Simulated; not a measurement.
## MnRh: single-point calculation

System: MnRh (P-6m2, 2 atoms in the cell).
Method: DFT, revPBE, plane waves, norm-conserving potentials.

The structure was made by swapping elements on the sites of another compound; it need not be a known phase.

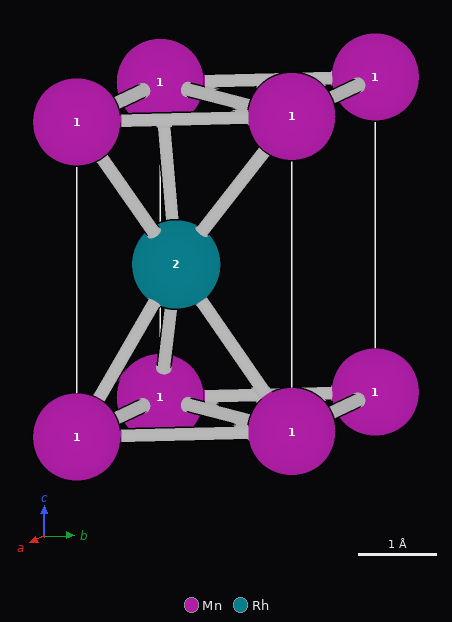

The structure as given in the input (ball-and-stick view of the cell of the calculation, seen slightly off an axis; atoms are numbered from 1 in the order of the input).

Input file:
```yaml
crystal:
  lattice:
    - [2.8000664157, 0.0, 0.0]
    - [-1.4000332078, 2.4249286483, 0.0]
    - [0.0, 0.0, 4.1505843555]
  atoms:
    - { symbol: Mn, position: [0.0, 0.0, 0.0], spin: 3.52 }
    - { symbol: Rh, position: [0.6666666667, 0.3333333333, 0.5] }
  symmetry: { detect: false }
kpoints:
  mp_grid: { grid: [24, 24, 14] }
hamiltonian:
  xc: revpbe
  pseudopotentials: { kind: nc }
scf:
  occupations: { method: gaussian, width: 0.1 }
output:
  forces: true
  eigenvalues: true
  stress: true
magnetization:
  spin_polarized: true
```

Command:
```bash
dft run input.yaml --threads 1 --pin off --max-ram 2560MiB --backend cpu --events-out ev --progress --plain --runs-dir out
```

What the program printed:
```
Engine: dft, x86_64-unknown-linux-gnu
Pseudopotentials: kind: nc
Pseudopotential: Mn, nc, valence charge 15, recommended cutoff 1306.14654 eV (normal), Mn.nc.paw
Pseudopotential: Rh, nc, valence charge 17, recommended cutoff 1197.300995 eV (normal), Rh.nc.paw
Functional definition: revPBE
  parameter kappa = 1.245
  parameter beta = 0.06672455060314922
  exchange = pbe_x(kappa = kappa, mu = beta*pi^2/3)
  correlation = pbe_c(beta = beta)
name one with --spill-dir DIR, on a local disk that has 6.91 GiB free on top of a fifth of its size, which is kept free (a 1 TiB disk: 211.71 GiB free)
with nothing else changed it takes a maximum of at least 9.01 GiB, with nothing to spare, and 9.91 GiB leaves up to a tenth: --max-ram 9.91GiB where that set the maximum, else more of the term that did, and with no share typed, where 9.91 GiB is over 0.88 of the host's memory or its container's limit, a share of 0.88 or more that holds the maximum too (--max-ram-frac F), where one does; The budget is ten elevenths of this run's memory maximum, which was set by `override`, `--max-ram`. Only more of that lifts it, as far as the next of its terms, where there is one: `probe`, the memory found free on the host or within its container's limit (plus what this process already holds); `hard-limit-fraction`, `--max-ram-frac`'s share of the host's memory or its container's limit, at most the whole. Or run on fewer --threads (every phase holds memory for each worker), or reduce the deck (k-points, bands, cutoff, basis.xc_grid; a resume cannot: its deck is fixed); --dry-run prints the memory plan (there is none under scf.eigensolver.kind: dense, nor of a phonons: deck that is refused for the q-mesh of its integrals; under relax.cell it leaves out what runs after the relaxation; the manual's page Python interface lists what else it leaves out, under The engine at run.memory_plan())
```

Outcome:

- outcome: refused by the program
- space group (tolerance 0.01 Å): P-6m2 (187)
- hardware: 1 thread of Intel Xeon (Granite Rapids), 176 GiB of memory available, shared host

What went wrong:

Settings chosen away from the usual ones: hamiltonian.pseudopotentials set to {"kind": "nc"}; hamiltonian.xc set to revpbe (from pbe); crystal.symmetry set to {"detect": false}; basis.ecutwfc removed. The program refused the input: “memory limit exceeded: the `cold-start seed` phase needs 9.01 GiB against the run's memory maximum of 2.50 GiB; largest carriers: wavefunctions 7.99 GiB, plane-wave basis 0.72 GiB, unmodelled-tail allowance 0.28 GiB, ion tables 0.01 GiB, fft grid 0.00 GiB …”

Cost: the run behind this (2 atoms in its input) lasted 56 s of wall time on one thread of Intel Xeon 6975P-C (Granite Rapids). The machine was shared, so the time is rough. The program was a development build.
